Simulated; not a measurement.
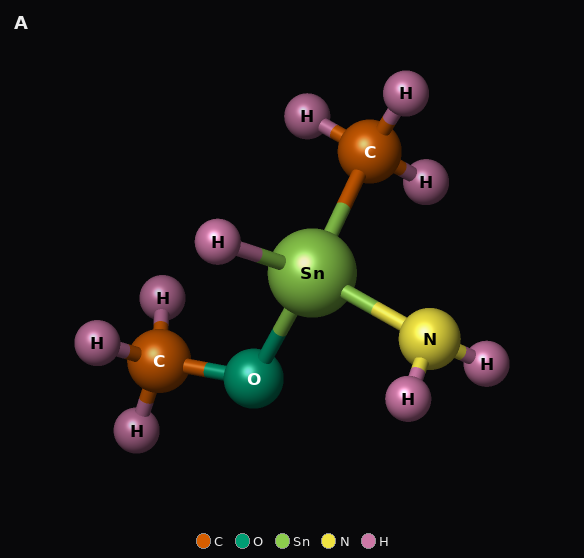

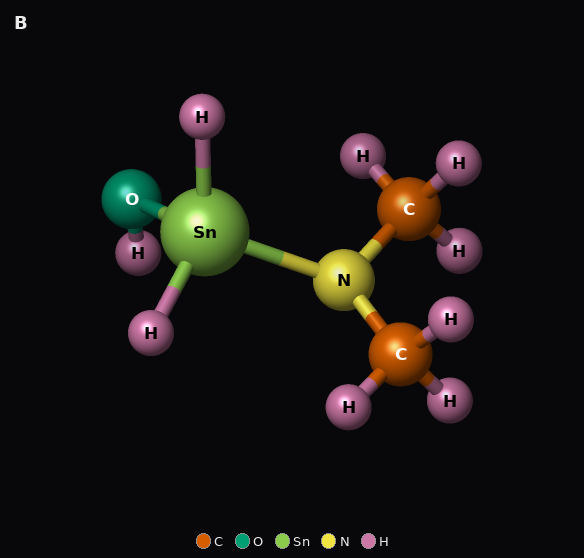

2 stationary structures of one formula. Geometries: PBE0-D4/def2-TZVP. Electronic energies: PBE0-D4/def2-TZVPP, without zero-point energy. No frequency run is at hand to confirm each as a minimum. Each is one conformer, not always the lowest.

Which is lowest in energy, and by how much?

A is lowest; B lies 45.1 kJ/mol above it. A is `C[O][Sn@H]([CH3])[NH2]`, B is `C[N](C)[SnH2][OH]`.

Timing: of two timed runs behind this (PBE0-D4/def2-TZVPP single point), the shorter took 1.8 s of wall time and the longer 3 s, on one NVIDIA H100 GPU, with 2 threads of AMD EPYC 7R13. Shared hosts and GPUs; development build.
